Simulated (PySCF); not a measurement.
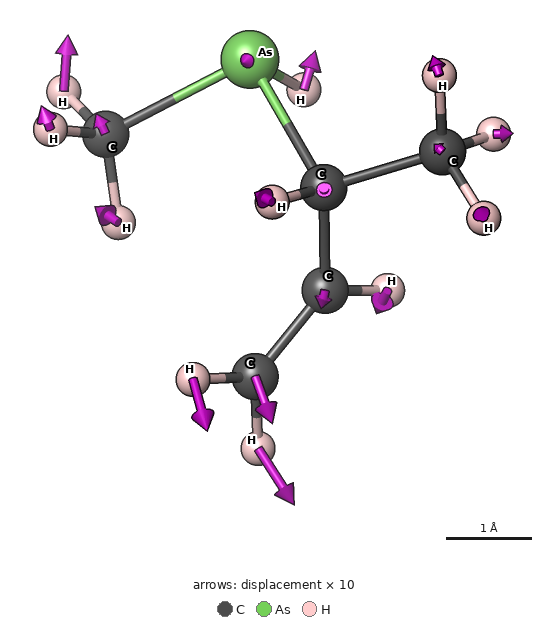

A relaxation of C$_{5}$H$_{11}$As. The starting structure is drawn; purple arrows show the displacements, magnified 10 times. The two geometries are superimposed by the best rigid fit.

The picture is a ball-and-stick view, seen from a free direction.

The start comes from GFN2-xTB.

These are results of PBE0-D3(BJ)/def2-SVP geometry optimisation, gas phase (PySCF 2.14.0, density-fitted response routines), not measurements. 

> What happened in the run?

The largest move after the best rigid fit is that of an H atom, 0.082 Å. Largest moves by element: H 0.082 Å, C 0.064 Å, As 0.018 Å. Some distances before and after: As–H 1.510 → 1.530 Å, C–H 1.079 → 1.095 Å, C–C 1.324 → 1.337 Å, As–C 2.020 → 2.009 Å. Bond angles that change, for instance: As–C–H 106.3° → 103.9°. After 4 geometry steps the energy has fallen by 1.19 kcal/mol. Largest force component: 0.54 eV/Å at the start, 0.0082 eV/Å at the end.

Run time: the PBE0-D3(BJ)/def2-SVP geometry optimisation behind this (17 atoms in its input) took 62 s (wall time) on one thread (processor not recorded).
